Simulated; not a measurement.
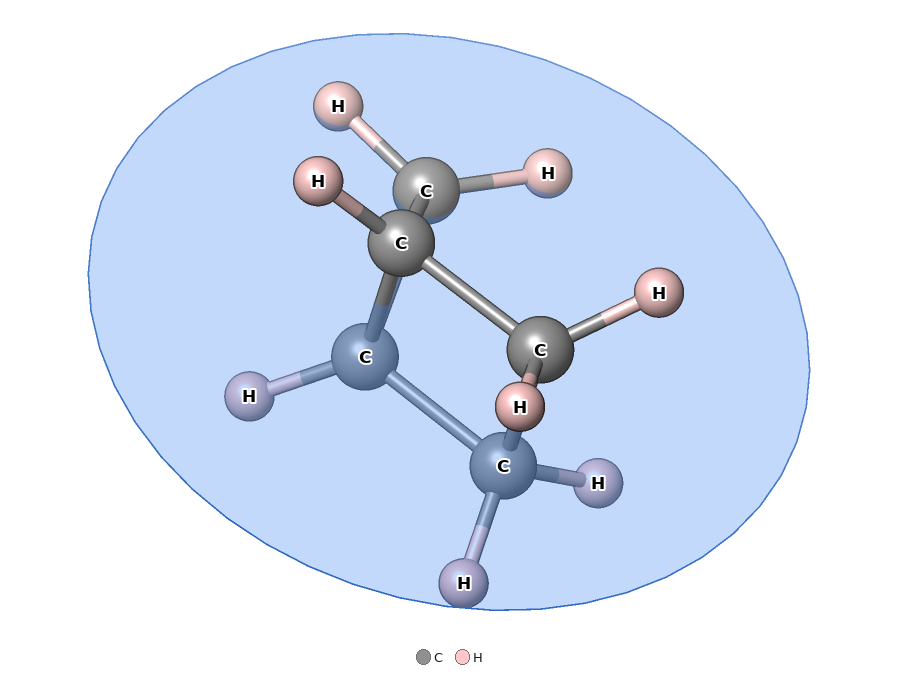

All proper rotation axes (lines) and mirror planes (discs) of the structure are drawn in. Depth is shown by fading: the farther an atom, the more it takes the colour of the background. The computed structure is the end point of a PBE0-D4/def2-TZVP optimisation.

Name the symmetry elements and the point group.

Answer. It has 1 mirror plane. Point group Cs. The group has 2 operations. The geometry is achiral, and symmetry allows a dipole moment.

Cost: the PBE0-D4/def2-TZVP relaxation behind this (13 atoms in its input) took 18 s (wall time) on 4 threads of Arm Neoverse V1. The host was shared, so the time is rough. The program was a development build.
